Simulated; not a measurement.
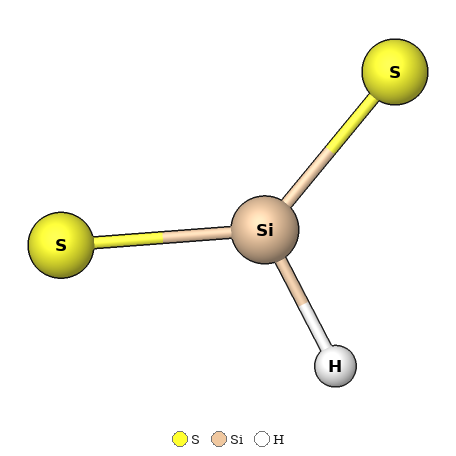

Charge −1, singlet. Computed geometry: PBE0-D4/def2-TZVPD optimisation. No frequency run is at hand to confirm it as a minimum. Level of theory: RKS PBE0-D4/def2-TZVPPD.

Question: Estimate the HOMO energy (Kohn–Sham orbital).

Answer: −2.02 eV.

The PBE0-D4/def2-TZVPPD run behind this (4 atoms in its input) took 2.5 s of wall time on 2 threads of Arm Neoverse V1. The host was shared, so the time is rough. The program was a development build.
